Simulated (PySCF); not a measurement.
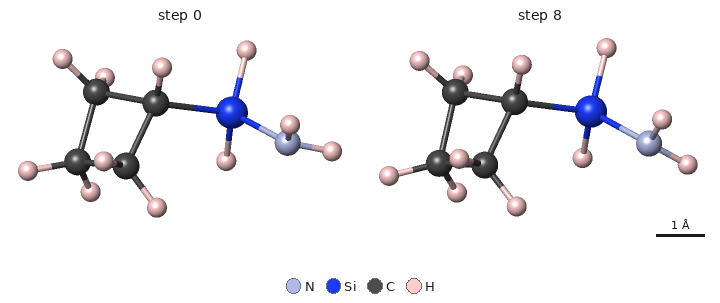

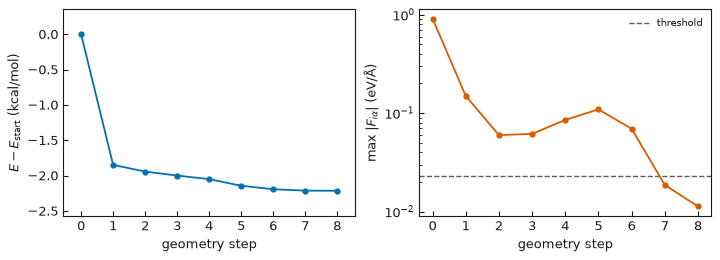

First and last geometry of a relaxation of C4H11NSi, with the history of the run. The picture is a ball-and-stick view, seen from a free direction.

The start comes from GFN2-xTB.

Computed with PBE0-D3(BJ)/def2-SVP geometry optimisation, gas phase (PySCF). 

> Did the run converge, and what did it change?

It converged. An H atom moves most after the best rigid fit: 0.30 Å. By element the largest moves are H 0.30 Å, Si 0.08 Å, C 0.06 Å, N 0.04 Å. Some distances before and after: H–Si 1.464 → 1.498 Å, C–Si 1.894 → 1.880 Å, C–C 1.538 → 1.552 Å, N–Si 1.723 → 1.736 Å. Bond angles that change, for instance: N–Si–C 105.9° → 109.7°, Si–C–H 110.8° → 108.5°, H–Si–H 109.3° → 107.1°. Over 8 geometry steps the energy falls by 2.22 kcal/mol. The largest force component goes from 0.91 to 0.011 eV/Å.

Time and hardware: the PBE0-D3(BJ)/def2-SVP geometry optimisation behind this (17 atoms in its input) took 2 min on one thread (processor not recorded).
